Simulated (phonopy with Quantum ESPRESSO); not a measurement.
# Vibrational modes of WSe₂

Two layers of WSe₂. Drawn are two of the zone-centre modes. The arrows give direction and relative size of each atom's displacement. Modes computed with LDA in Quantum ESPRESSO and phonopy by finite displacements in a 1 × 1 × 1 supercell (9 × 9 × 1 k-points for the unit cell).

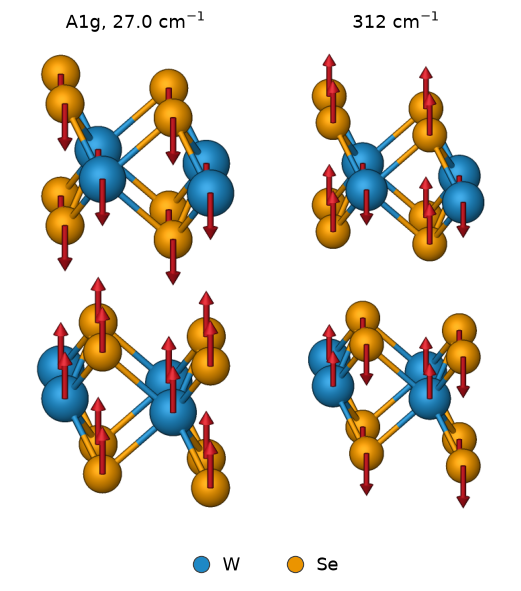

The A1g mode at 27.0 cm⁻¹: W has 54 % of the kinetic energy. The mode at 312 cm⁻¹: Se has 54 % of the kinetic energy.

Run time: 6.6 min on 4 threads of Arm Neoverse V1, shared host (Quantum ESPRESSO, forces on displaced supercells, LDA, WSe2, 6 atoms, k-mesh 9×9×1, supercell 1×1×1).

[This study's Quantum ESPRESSO runs used version 7.5.]
